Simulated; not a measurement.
**Redistribution: C3H7I + CHCl2I → C3H6I2 + CH2Cl2**

Species: C3H7I (2-iodopropane) `CC(C)I`, singlet; CHCl2I (dichloroiodomethane) `ClC(Cl)I`, singlet; C3H6I2 (1,2-diiodopropane) `CC(I)CI`, singlet; CH2Cl2 (dichloromethane) `ClCCl`, singlet. The partners trade H for I; both sit on C, so the bond types are kept.

Shapes, held fixed at every level: PBE0-D4/def2-TZVP. Flexible molecules stand in one conformer, not always the lowest. Programs: an electronic-structure code. The zero-point and thermal change to 298 K, harmonic and unscaled (PBE0-D4/def2-TZVP), is +2.5 kJ/mol.

| level | kind | ΔH(298 K) (kJ/mol) | less CCSD(T)/def2-TZVPP |
| --- | --- | --- | --- |
| HF/def2-SVP | Hartree–Fock | -37.9 | -7.3 |
| SPW92/def2-TZVPP | LDA | -22.0 | +8.6 |
| PBE-D4/def2-TZVPP | GGA | -23.7 | +6.9 |
| B3LYP-D4/def2-TZVPP | global hybrid | -27.3 | +3.3 |
| MP2/def2-TZVPP | perturbation theory | -29.2 | +1.4 |
| CCSD(T)/def2-SVP | coupled cluster or CI | -26.3 | +4.3 |
| CCSD(T)/def2-TZVPP | coupled cluster or CI | -30.6 | 0.0 |

The highest level, CCSD(T)/def2-TZVPP, gives ΔH(298 K) = -30.6 kJ/mol; the levels span -37.9 to -22.0. The column of differences is taken from that level and isn't an error. No measured value is set beside it here. For atoms past krypton def2 sets carry core potentials with scalar relativity. Correlated rows may include outer-core shells of I, which these sets cover unevenly.

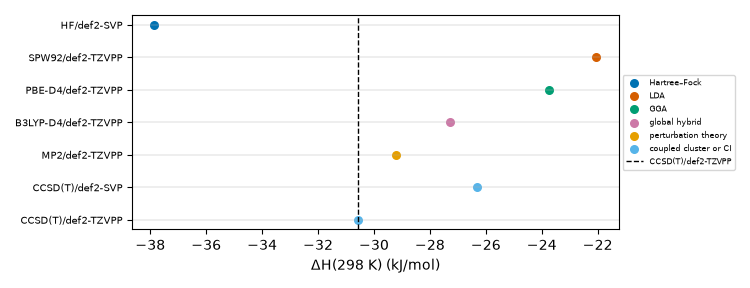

The values of the table, level by level.

Cost: 24 timed runs behind this (inputs of 5 to 11 atoms) took 0.6 s to 2.6 min of wall time each (median 3.9 s), on 2 to 4 threads of various AMD EPYC and Arm Neoverse processors (where recorded), plus one NVIDIA H100 GPU for 6 of the runs. Some hosts and some GPUs were shared with other jobs. The program was a development build.
